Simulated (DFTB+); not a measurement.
# GFN1-xTB (COSMO dmf, angular grid 50, electronic temperature 500 K, filling MethfesselPaxton, radii scaling 1.2) run of C2H7GaN2 (SMILES [H]/N=[CH]/[GaH][CH2]N)

We compute a geometry optimisation of C2H7GaN2. 

The calculation is run with DFTB+ 25.1.

4 further runs of the same task are left out: 1 that didn't finish, 3 set aside as unsound or not needed.

### Step 1. The system as given

C2H7GaN2 has 12 atoms, charge 0, and is taken as a singlet. SMILES: `[H]/N=[CH]/[GaH][CH2]N`. All atoms were displaced at random from a relaxed shape. The run starts from this shape.

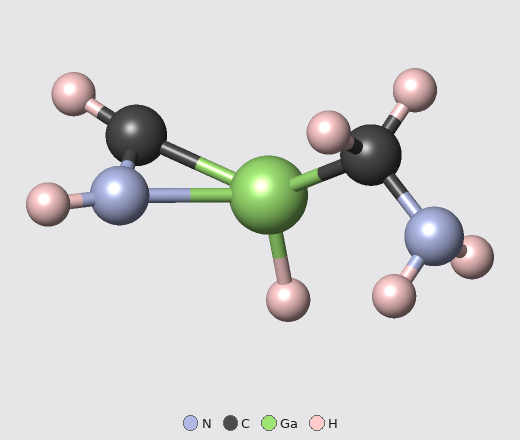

The structure, seen from a chosen angle (nitrogen light blue, carbon dark grey, gallium green, hydrogen pink).

### Step 2. A structure relaxation at GFN1-xTB (COSMO dmf, angular grid 50, electronic temperature 500 K, filling MethfesselPaxton, radii scaling 1.2)

File run.py:

```python
import json
import numpy as np
from ase import Atom, Atoms
from ase.calculators.dftb import Dftb
from ase.units import kcal, mol as mol_
from ase.units import Debye
from ase.optimize import BFGS

molecule = Atoms([
    Atom("N", (0.144466, 1.698491, 1.372950)),
    Atom("C", (-1.089028, 1.748599, 1.215847)),
    Atom("Ga", (-0.512316, -0.056606, 0.501674)),
    Atom("C", (0.092834, -0.633917, -1.343609)),
    Atom("N", (0.840238, -1.855727, -1.272479)),
    Atom("H", (0.636580, 2.507468, 1.793542)),
    Atom("H", (-1.657147, 2.647284, 1.572515)),
    Atom("H", (-0.343056, -1.174159, 1.655296)),
    Atom("H", (0.817278, 0.207575, -1.763363)),
    Atom("H", (-0.706872, -0.720650, -2.089799)),
    Atom("H", (0.278531, -2.591218, -0.944466)),
    Atom("H", (1.636447, -1.765675, -0.628378)),
])
start = molecule.get_positions()

molecule.calc = Dftb(
    label="dftb",
    Hamiltonian_="xTB",
    Hamiltonian_Method='"GFN1-xTB"',
    Hamiltonian_Charge=0,
    Hamiltonian_SCCTolerance=1e-07,
    Hamiltonian_MaxSCCIterations=200,
    Hamiltonian_Mixer_="Simple",
    Hamiltonian_Mixer_MixingParameter=0.1,
    Hamiltonian_Filling_="MethfesselPaxton",
    Hamiltonian_Filling_Order=2,
    Hamiltonian_Solver="RelativelyRobust {}",
    Hamiltonian_Solvation_="Cosmo",
    Hamiltonian_Solvation_Solvent_="fromName",
    Hamiltonian_Solvation_Solvent_empty='"dmf"',
    Hamiltonian_Solvation_RadiiScaling_="",
    Hamiltonian_Solvation_RadiiScaling_N=1.2,
    Hamiltonian_Solvation_RadiiScaling_C=1.2,
    Hamiltonian_Solvation_RadiiScaling_Ga=1.2,
    Hamiltonian_Solvation_RadiiScaling_H=1.2,
    Hamiltonian_Solvation_AngularGrid=50,
    Hamiltonian_Solvation_Solver_="DomainDecomposition",
    Hamiltonian_Solvation_Solver_MaxMoment=10,
    Hamiltonian_Solvation_Solver_Accuracy=1e-08,
    ParserOptions_="",
    ParserOptions_ParserVersion=13,
    **{
        "Hamiltonian_Filling_Temperature [Kelvin]": 500,
        "Hamiltonian_Solvation_FreeEnergyShift [kcal/mol]": 0.0,
    },
)
opt = BFGS(molecule, trajectory="opt.traj", logfile="-")
done = opt.run(fmax=0.05, steps=500)
print("converged:", done, "after", opt.nsteps, "steps")
print(f"E: {molecule.get_potential_energy() / (kcal / mol_):.6f} kcal/mol")
print(f"Dipole: {np.linalg.norm(molecule.get_dipole_moment()) / Debye:.4f} D")
for a, q in zip(molecule, molecule.get_charges()):
    print(f"{a.symbol}{a.index + 1} {q:+.4f}")
print("Final positions (angstrom):")
for a in molecule:
    print(f"{a.symbol:<2} {a.x:12.6f} {a.y:12.6f} {a.z:12.6f}")
print(f"largest displacement {np.linalg.norm(molecule.positions - start, axis=1).max():.4f} angstrom")
json.dump(dict(energy=molecule.get_potential_energy(), forces=molecule.get_forces().tolist(), dipole=molecule.get_dipole_moment().tolist(), charges=molecule.get_charges().tolist(),
               symbols=molecule.get_chemical_symbols(), start=start.tolist(), final=molecule.positions.tolist(), success=bool(done)), open("results.json", "w"))
```

The run is started by

```console
$ ASE_DFTB_COMMAND="dftb+ > PREFIX.out" python run.py
```

What it wrote:

```text
Step     Time          Energy          fmax
BFGS:    0 hh:mm:ss     -425.272713        4.426221
BFGS:    1 hh:mm:ss     -425.438129        3.169414
BFGS:    2 hh:mm:ss     -425.556241        0.914942
BFGS:    3 hh:mm:ss     -425.574734        0.480398
BFGS:    4 hh:mm:ss     -425.588391        0.638000
BFGS:    5 hh:mm:ss     -425.618359        0.505347
BFGS:    6 hh:mm:ss     -425.627734        0.327105
BFGS:    7 hh:mm:ss     -425.641782        0.351625
BFGS:    8 hh:mm:ss     -425.651052        0.360033
BFGS:    9 hh:mm:ss     -425.658209        0.228533
BFGS:   10 hh:mm:ss     -425.661964        0.215221
BFGS:   11 hh:mm:ss     -425.665537        0.154255
BFGS:   12 hh:mm:ss     -425.669789        0.203029
BFGS:   13 hh:mm:ss     -425.674060        0.180384
BFGS:   14 hh:mm:ss     -425.678132        0.221881
BFGS:   15 hh:mm:ss     -425.682262        0.199885
BFGS:   16 hh:mm:ss     -425.685623        0.187544
BFGS:   17 hh:mm:ss     -425.687548        0.104984
BFGS:   18 hh:mm:ss     -425.688621        0.105418
BFGS:   19 hh:mm:ss     -425.689694        0.109693
BFGS:   20 hh:mm:ss     -425.691248        0.171587
BFGS:   21 hh:mm:ss     -425.693106        0.177781
BFGS:   22 hh:mm:ss     -425.694619        0.102082
BFGS:   23 hh:mm:ss     -425.695522        0.077015
BFGS:   24 hh:mm:ss     -425.696021        0.062397
BFGS:   25 hh:mm:ss     -425.696483        0.073571
BFGS:   26 hh:mm:ss     -425.697007        0.067726
BFGS:   27 hh:mm:ss     -425.697685        0.096525
BFGS:   28 hh:mm:ss     -425.698495        0.102206
BFGS:   29 hh:mm:ss     -425.699197        0.083603
BFGS:   30 hh:mm:ss     -425.699731        0.063811
BFGS:   31 hh:mm:ss     -425.700055        0.077103
BFGS:   32 hh:mm:ss     -425.700418        0.083689
BFGS:   33 hh:mm:ss     -425.700861        0.081424
BFGS:   34 hh:mm:ss     -425.701436        0.099888
BFGS:   35 hh:mm:ss     -425.701927        0.073212
BFGS:   36 hh:mm:ss     -425.702225        0.039328
converged: True after 36 steps
E: -9816.926608 kcal/mol
Dipole: 4.1934 D
N1 -0.4138
C2 +0.0662
Ga3 +0.3456
C4 -0.0212
N5 -0.5035
H6 +0.2054
H7 +0.0174
H8 -0.1468
H9 +0.0251
H10 +0.0229
H11 +0.2014
H12 +0.2013
Final positions (angstrom):
N      0.341218     1.810830     1.496418
C     -0.905026     1.668578     1.200661
Ga    -0.697508    -0.235063     0.573653
C      0.049130    -0.606848    -1.289115
N      0.897044    -1.815363    -1.347446
H      0.592148     2.757436     1.803350
H     -1.570102     2.544145     1.291025
H     -0.458953    -1.283086     1.742124
H      0.665159     0.246386    -1.615281
H     -0.720969    -0.713010    -2.065147
H      0.330359    -2.618434    -1.088405
H      1.615456    -1.744106    -0.632107
largest displacement 0.3122 angstrom
```

Wall time 41 s (1 thread of Intel Xeon 6975P-C (Granite Rapids), shared host).

The path in brief:

```csv
step,energy from the first frame kept (eV),largest force (eV/Å)
0,0.0000,4.4262
2,-0.2835,0.9149
4,-0.3157,0.6380
6,-0.3550,0.3271
8,-0.3783,0.3600
10,-0.3893,0.2152
12,-0.3971,0.2030
14,-0.4054,0.2219
16,-0.4129,0.1875
18,-0.4159,0.1054
20,-0.4185,0.1716
22,-0.4219,0.1021
24,-0.4233,0.0624
26,-0.4243,0.0677
28,-0.4258,0.1022
30,-0.4270,0.0638
32,-0.4277,0.0837
34,-0.4287,0.0999
36,-0.4295,0.0393
```

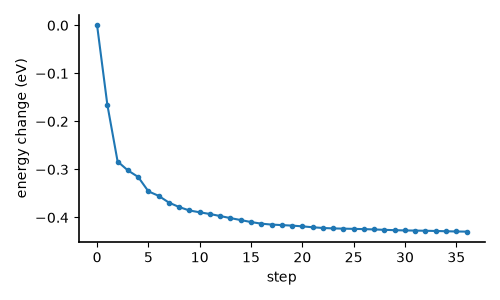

Energy along the run.

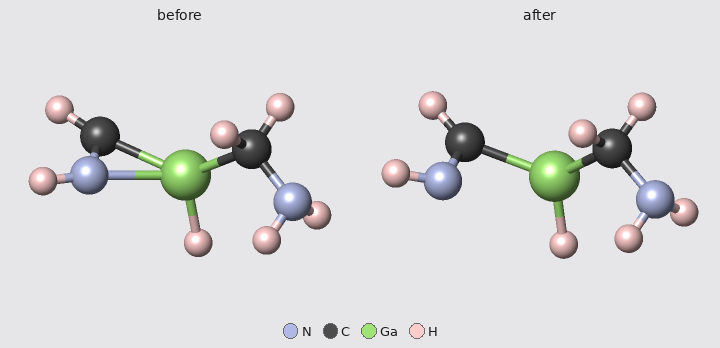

Before and after, at one scale.

After the run. Bond lengths: N1–C2 1.289 Å, C2–Ga3 2.015 Å, Ga3–C4 2.041 Å, C4–N5 1.477 Å, N1–H6 1.026 Å, C2–H7 1.103 Å, Ga3–H8 1.588 Å, C4–H9 1.102 Å, C4–H10 1.098 Å, N5–H11 1.016 Å, N5–H12 1.016 Å. Some angles: N1–C2–Ga3 94.4°, C2–Ga3–C4 119.6°, Ga3–C4–N5 113.3°, N1–C2–H7 118.5°, Ga3–C2–H7 146.9°, C2–N1–H6 114.0°, C2–Ga3–H8 114.2°, C4–Ga3–H8 119.8°, Ga3–C4–H9 109.5°, Ga3–C4–H10 113.9°.

### Step 3. Summary of results

At GFN1-xTB (COSMO dmf, angular grid 50, electronic temperature 500 K, filling MethfesselPaxton, radii scaling 1.2):

| quantity | value |
| --- | --- |
| total energy at the end | -15.64427 Eh |
| dipole moment | 4.19 D |

What this shows: At the final geometry: Bond lengths: N1–C2 1.289 Å, C2–Ga3 2.015 Å, Ga3–C4 2.041 Å, C4–N5 1.477 Å, N1–H6 1.026 Å, C2–H7 1.103 Å, Ga3–H8 1.588 Å, C4–H9 1.102 Å, C4–H10 1.098 Å, N5–H11 1.016 Å, N5–H12 1.016 Å. Some angles: N1–C2–Ga3 94.4°, C2–Ga3–C4 119.6°, Ga3–C4–N5 113.3°, N1–C2–H7 118.5°, Ga3–C2–H7 146.9°, C2–N1–H6 114.0°, C2–Ga3–H8 114.2°, C4–Ga3–H8 119.8°, Ga3–C4–H9 109.5°, Ga3–C4–H10 113.9°. The optimisation took 36 steps and changed the energy by -0.430 eV.
